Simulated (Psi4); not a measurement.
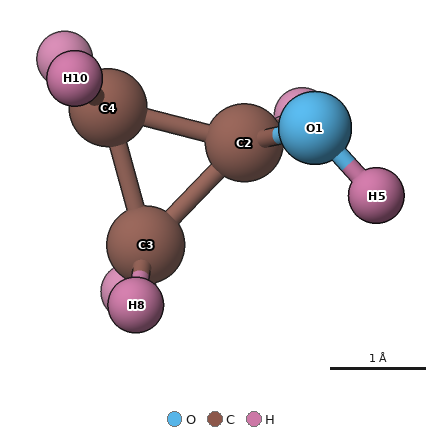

Fig. 1: The input geometry (ball-and-stick view, seen at a tilt; atoms are numbered from 1 in the order of the input). Bond lengths as drawn: C–C 1.48 to 1.51 Å, C–H 1.08 to 1.25 Å, C–O 1.39 Å and H–O 0.96 Å.

## C₃H₆O: single-point calculation

C₃H₆O, SMILES OC1CC1, computed with CCSD/6-31G*, RHF (Psi4 1.11).

A bond length was changed on purpose from its optimised value.

## Log
```
Psi4 1.11 release

   => Loading Basis Set <=

    Name: 6-31G*
    Role: ORBITAL
    Keyword: BASIS

         ---------------------------------------------------------
                                   SCF
                              RHF Reference
                        1 Threads,   2098 MiB Core
         ---------------------------------------------------------

  ==> Geometry <==

    Molecular point group: c1
    Full point group: C1

    Geometry (in Angstrom), charge = 0, multiplicity = 1:

       Center              X                  Y                   Z               Mass
    ------------   -----------------  -----------------  -----------------  -----------------
         O           -0.285735647794     0.428517571762    -1.333210300749    15.994914619570
         C           -0.285735647794     0.428517571762     0.059615699251    12.000000000000
         C           -0.285735647794    -0.875168532630     0.793200239367    12.000000000000
         C            0.963026713743    -0.036900019268     0.711873070382    12.000000000000
         H           -1.167034715449     0.189132714104    -1.632470511100     1.007825032230
         H           -0.889894551367     1.389498356149     0.586407794172     1.007825032230
         H           -0.810939760486    -0.940695501373     1.738151812255     1.007825032230
         H           -0.310778690622    -1.773609931453     0.188807838934     1.007825032230
         H            1.307507598380     0.476864127005     1.600190374851     1.007825032230
         H            1.743788919150    -0.384515915353     0.047443676844     1.007825032230

  Running in c1 symmetry.

  Rotational constants: A =      0.55508  B =      0.23096  C =      0.20067 [cm^-1]
  Rotational constants: A =  16640.76382  B =   6924.01953  C =   6015.92701 [MHz]
  Nuclear repulsion =  124.194795477728150

  Charge       = 0
  Multiplicity = 1
  Electrons    = 32
  Nalpha       = 16
  Nbeta        = 16

  ==> Algorithm <==

  SCF Algorithm Type is PK.
  DIIS enabled.
  MOM disabled.
  Fractional occupation disabled.
  Guess Type is SAD.
  Energy threshold   = 1.00e-09
  Density threshold  = 1.00e-08
  Integral threshold = 1.00e-12

  ==> Primary Basis <==

  Basis Set: 6-31G*
    Blend: 6-31G*
    Number of shells: 36
    Number of basis functions: 68
    Number of Cartesian functions: 72
    Spherical Harmonics?: true
    Max angular momentum: 2

  ==> Integral Setup <==

  Using in-core PK algorithm.
   Calculation information:
      Number of atoms:                  10
      Number of AO shells:              36
      Number of primitives:             84
      Number of atomic orbitals:        72
      Number of basis functions:        68

      Integral cutoff                 1.00e-12
      Number of threads:                 1

  Performing in-core PK
  Using 5506062 doubles for integral storage.
  We computed 219163 shell quartets total.
  Whereas there are 222111 unique shell quartets.

  ==> DiskJK: Disk-Based J/K Matrices <==

    J tasked:                  Yes
    K tasked:                  Yes
    wK tasked:                  No
    Memory [MiB]:             1573
    Schwarz Cutoff:          1E-12

  Minimum eigenvalue in the overlap matrix is 4.6967713236E-03.
  Reciprocal condition number of the overlap matrix is 8.7520188515E-04.
    Using symmetric orthogonalization.

  ==> Pre-Iterations <==

  SCF Guess: Superposition of Atomic Densities via on-the-fly atomic UHF (no occupation information).

   -------------------------
    Irrep   Nso     Nmo
   -------------------------
     A         68      68
   -------------------------
    Total      68      68
   -------------------------

  ==> Iterations <==

                        Total Energy        Delta E     RMS |[F,P]|

   @RHF iter SAD:  -191.32006819338517   -1.91320e+02   0.00000e+00
   @RHF iter   1:  -191.79191895356286   -4.71851e-01   6.22607e-03 DIIS/ADIIS
   @RHF iter   2:  -191.87247186045937   -8.05529e-02   3.03818e-03 DIIS/ADIIS
   @RHF iter   3:  -191.88941445804718   -1.69426e-02   5.46063e-04 DIIS/ADIIS
   @RHF iter   4:  -191.89043089510400   -1.01644e-03   1.63486e-04 DIIS/ADIIS
   @RHF iter   5:  -191.89050217463662   -7.12795e-05   4.06867e-05 DIIS
   @RHF iter   6:  -191.89050912673036   -6.95209e-06   8.93984e-06 DIIS
   @RHF iter   7:  -191.89050958841611   -4.61686e-07   2.01006e-06 DIIS
   @RHF iter   8:  -191.89050961213132   -2.37152e-08   7.35709e-07 DIIS
   @RHF iter   9:  -191.89050961420998   -2.07865e-09   1.54051e-07 DIIS
   @RHF iter  10:  -191.89050961435296   -1.42990e-10   4.25838e-08 DIIS
   @RHF iter  11:  -191.89050961436516   -1.21929e-11   9.75143e-09 DIIS
  Energy and wave function converged.

  ==> Post-Iterations <==

    Orbital Energies [Eh]
    ---------------------

    Doubly Occupied:

       1A    -20.564436     2A    -11.295475     3A    -11.222909
       4A    -11.220646     5A     -1.370988     6A     -1.128387
       7A     -0.830367     8A     -0.797402     9A     -0.697575
      10A     -0.654847    11A     -0.612198    12A     -0.546811
      13A     -0.515967    14A     -0.496572    15A     -0.414135
      16A     -0.397289

    Virtual:

      17A      0.226413    18A      0.246682    19A      0.264118
      20A      0.304569    21A      0.310466    22A      0.336091
      23A      0.379275    24A      0.427006    25A      0.429083
      26A      0.465293    27A      0.690211    28A      0.763247
      29A      0.799539    30A      0.802700    31A      0.888262
      32A      0.903977    33A      0.925159    34A      0.929983
      35A      1.006339    36A      1.016145    37A      1.056260
      38A      1.126110    39A      1.149740    40A      1.185448
      41A      1.218916    42A      1.222192    43A      1.334231
      44A      1.335836    45A      1.469695    46A      1.501531
      47A      1.601896    48A      1.740820    49A      1.889324
      50A      1.974935    51A      2.068500    52A      2.078257
      53A      2.129370    54A      2.165684    55A      2.181430
      56A      2.266126    57A      2.372084    58A      2.453285
      59A      2.587022    60A      2.597300    61A      2.629265
      62A      2.830673    63A      2.847081    64A      2.859092
      65A      2.952877    66A      3.034352    67A      3.154570
      68A      3.248768

    Final Occupation by Irrep:
              A
    DOCC [    16 ]
    NA   [    16 ]
    NB   [    16 ]

  @RHF Final Energy:  -191.89050961436516

   => Energetics <=

    Nuclear Repulsion Energy =            124.1947954777281495
    One-Electron Energy =                -506.6385962129823497
    Two-Electron Energy =                 190.5532911208890141
    Total Energy =                       -191.8905096143651576

Computation Completed

Properties will be evaluated at   0.000000,   0.000000,   0.000000 [a0]

Properties computed using the SCF density matrix

 Multipole Moments:

 ------------------------------------------------------------------------------------
     Multipole            Electronic (a.u.)      Nuclear  (a.u.)        Total (a.u.)
 ------------------------------------------------------------------------------------

 L = 1.  Multiply by 2.5417464519 to convert [e a0] to [Debye]
 Dipole X            :         -0.3931254           -0.1207608           -0.5138863
 Dipole Y            :          0.7329989           -0.9760274           -0.2430285
 Dipole Z            :         -2.0425075            2.3640146            0.3215071
 Magnitude           :                                                    0.6530764

 ------------------------------------------------------------------------------------

	total time  =          3 seconds =       0.05 minutes
 MINTS: Wrapper to libmints.

   Calculation information:
      Number of threads:                 1
      Number of atoms:                  10
      Number of AO shells:              36
      Number of SO shells:              36
      Number of primitives:             84
      Number of atomic orbitals:        72
      Number of basis functions:        68

      Number of irreps:                  1
      Integral cutoff                 1.00e-12
      Number of functions per irrep: [  68 ]

 OEINTS: Overlap, kinetic, potential, dipole, and quadrupole integrals
         stored in file 35.

      Computing two-electron integrals...done
      Computed 2513610 non-zero two-electron integrals.
        Stored in file 33.

	Wfn Parameters:
	--------------------
	Wavefunction         = CCSD
	Number of irreps     = 1
	Number of MOs        = 68
	Number of active MOs = 64
	AO-Basis             = NONE
	Semicanonical        = false
	Reference            = RHF
	Print Level          = 1

	IRREP	# MOs	# FZDC	# DOCC	# SOCC	# VIRT	# FZVR
	-----	-----	------	------	------	------	------
	 A	   68	    4	    12	    0	    52	    0
	Transforming integrals...
	IWL integrals will be deleted.
	(OO|OO)...
	Presorting SO-basis two-electron integrals.
	Sorting File: SO Ints (nn|nn) nbuckets = 1
	Constructing frozen core operators
	Starting first half-transformation.
	Sorting half-transformed integrals.
	First half integral transformation complete.
	Starting second half-transformation.
	Two-electron integral transformation complete.
	(OO|OV)...
	Starting second half-transformation.
	Two-electron integral transformation complete.
	(OO|VV)...
	Starting second half-transformation.
	Two-electron integral transformation complete.
	(OV|OO)...
	Starting first half-transformation.
	Sorting half-transformed integrals.
	First half integral transformation complete.
	Starting second half-transformation.
	Two-electron integral transformation complete.
	(OV|OV)...
	Starting second half-transformation.
	Two-electron integral transformation complete.
	(OV|VV)...
	Starting second half-transformation.
	Two-electron integral transformation complete.
	(VV|OO)...
	Starting first half-transformation.
	Sorting half-transformed integrals.
	First half integral transformation complete.
	Starting second half-transformation.
	Two-electron integral transformation complete.
	(VV|OV)...
	Starting second half-transformation.
	Two-electron integral transformation complete.
	(VV|VV)...
	Starting second half-transformation.
	Two-electron integral transformation complete.
	Frozen core energy     =   -210.56262869413743

	Size of irrep 0 of <ab|cd> integrals:      7.312 (MW) /     58.493 (MB)
	Total:                                     7.312 (MW) /     58.493 (MB)

	Size of irrep 0 of <ia|bc> integrals:      1.687 (MW) /     13.498 (MB)
	Total:                                     1.687 (MW) /     13.498 (MB)

	Size of irrep 0 of tijab amplitudes:       0.389 (MW) /      3.115 (MB)
	Total:                                     0.389 (MW) /      3.115 (MB)

	Nuclear Rep. energy          =    124.19479547772815
	SCF energy                   =   -191.89050961436516
	One-electron energy          =   -194.12027248596621
	Two-electron energy          =     88.59759608800933
	Reference energy             =   -191.89050961436618

	total time  =          1 seconds =       0.02 minutes
            **************************
            *                        *
            *        CCENERGY        *
            *                        *
            **************************

    Nuclear Rep. energy (wfn)     =  124.194795477728150
    SCF energy          (wfn)     = -191.890509614365158
    Reference energy    (file100) = -191.890509614366181

    Input parameters:
    -----------------
    Wave function   =     CCSD
    Reference wfn   =     RHF
    Brueckner       =     No
    Memory (Mbytes) =     2200.0
    Maxiter         =     50
    R_Convergence   =     1.0e-07
    E_Convergence   =     1.0e-09
    Restart         =     Yes
    DIIS            =     Yes
    AO Basis        =     NONE
    ABCD            =     NEW
    Cache Level     =     2
    Cache Type      =     LOW
    Print Level     =     1
    Num. of threads =     1
    # Amps to Print =     10
    Print MP2 Amps? =     No
    Analyze T2 Amps =     No
    Print Pair Ener =     No
    Local CC        =     No
    SCS-MP2         =     False
    SCSN-MP2        =     False
    SCS-CCSD        =     False

MP2 correlation energy -0.5637285579347001
                Solving CC Amplitude Equations
                ------------------------------
  Iter             Energy              RMS        T1Diag      D1Diag    New D1Diag    D2Diag
  ----     ---------------------    ---------   ----------  ----------  ----------   --------
     0        -0.563728557934700    0.000e+00    0.000000    0.000000    0.000000    0.129611
     1        -0.582639155063027    6.600e-02    0.007578    0.018275    0.018275    0.137372
     2        -0.598145893077517    2.213e-02    0.007877    0.017834    0.017834    0.144158
     3        -0.600642294559339    7.932e-03    0.008765    0.020509    0.020509    0.146339
     4        -0.600644010270525    1.848e-03    0.008810    0.020625    0.020625    0.146735
     5        -0.600697297097901    6.097e-04    0.008835    0.020791    0.020791    0.146857
     6        -0.600705339791628    1.717e-04    0.008846    0.020845    0.020845    0.146870
     7        -0.600701521793821    5.893e-05    0.008849    0.020864    0.020864    0.146866
     8        -0.600701111417506    1.939e-05    0.008851    0.020871    0.020871    0.146864
     9        -0.600701583854474    7.206e-06    0.008851    0.020874    0.020874    0.146864
    10        -0.600701232483371    2.461e-06    0.008851    0.020874    0.020874    0.146864
    11        -0.600701265706186    7.494e-07    0.008851    0.020874    0.020874    0.146864
    12        -0.600701236657818    2.425e-07    0.008851    0.020874    0.020874    0.146864
    13        -0.600701236706971    8.437e-08    0.008851    0.020874    0.020874    0.146864
    14        -0.600701237991336    2.964e-08    0.008851    0.020874    0.020874    0.146864

    Iterations converged.

    Largest TIA Amplitudes:
              5   0         0.0079024621
              8  23         0.0074771390
              4   0        -0.0070436754
              6   4         0.0069348273
              4   9        -0.0065637970
              6   2         0.0064457937
              6   1         0.0062744644
              7   8        -0.0060499403
              9   2         0.0058236450
              4   1         0.0056233146

    Largest TIjAb Amplitudes:
     10  10   5   5        -0.0351502255
     11  11   5   5        -0.0287862513
      8   8   6   6        -0.0202012183
     10  10   5  15         0.0168761293
     10  10  15   5         0.0168761293
      6   6  21  21        -0.0168318606
     10  10  15  15        -0.0157359874
      8   8  23  23        -0.0150271837
      4   4   0   0        -0.0143723236
      8   8   2   2        -0.0142078779

    SCF energy       (wfn)                    = -191.890509614365158
    Reference energy (file100)                = -191.890509614366181

    Opposite-spin MP2 correlation energy      =   -0.421419756886626
    Same-spin MP2 correlation energy          =   -0.142308801048074
    Singles MP2 correlation energy            =   -0.000000000000000
    MP2 correlation energy                    =   -0.563728557934700
      * MP2 total energy                      = -192.454238172300876

    Opposite-spin CCSD correlation energy     =   -0.472119256973192
    Same-spin CCSD correlation energy         =   -0.128581981018145
    Singles CCSD correlation energy           =    0.000000000000000
    CCSD correlation energy                   =   -0.600701237991336
      * CCSD total energy                     = -192.491210852357511

    Psi4 run time: 0:00:10.85
```

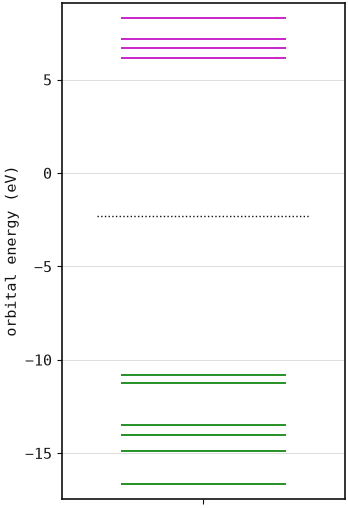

Fig. 2: Orbital energies near the frontier (SCF reference); the dotted line parts filled from empty levels, and levels within 0.02 eV of each other stand side by side. Highest filled −10.81 eV, lowest empty 6.16 eV, 16.97 eV apart.

The run was set up as follows.

## Input file (c3h6o.inp)
```
memory 2200 MB

molecule system {
  0 1
  O
  C 1 R2
  C 2 R3 1 A3
  C 2 R4 1 A4 3 D4
  H 1 R5 2 A5 4 D5
  H 2 R6 1 A6 5 D6
  H 3 R7 2 A7 6 D7
  H 3 R8 7 A8 2 D8
  H 4 R9 2 A9 6 D9
  H 4 R10 9 A10 2 D10

  R2 = 1.392826
  R3 = 1.495909
  A3 = 119.36647
  R4 = 1.483732
  A4 = 116.07874
  D4 = 69.55942
  R5 = 0.961015
  A5 = 108.14363
  D5 = 144.36298
  R6 = 1.2514
  A6 = 114.89535
  D6 = -73.03928
  R7 = 1.083082
  A7 = 118.72315
  D7 = 0.57108
  R8 = 1.083104
  A8 = 115.17944
  D8 = -145.45977
  R9 = 1.082464
  A9 = 118.6671
  D9 = -0.90068
  R10 = 1.08254
  A10 = 115.25007
  D10 = 144.06542
  symmetry c1
  no_reorient
  no_com
}

set basis 6-31G*
set puream true
set e_convergence 1e-09
set d_convergence 1e-08
set scf_type pk
set num_frozen_docc 4

result, w = energy("ccsd", return_wfn=True)
```

Launch command:
```bash
psi4 -i c3h6o.inp -o c3h6o.out -n 1
```

## Results in brief

- outcome: converged
- total energy: −192.491211 hartree
- SCF energy: −191.890510 hartree
- MP2 energy: −192.454238 hartree
- CCSD energy: −192.491211 hartree
- correlation energy: −0.600701 hartree
- basis functions: 68
- T1 diagnostic: 0.009
- HOMO of the SCF reference: −10.81 eV
- LUMO of the SCF reference: 6.16 eV
- hardware: 1 thread of Intel Xeon @ 2.50GHz (Skylake/Cascade Lake), 96 GiB of memory available, shared host
- wall time: 13 s
- peak memory: 0.35 GiB
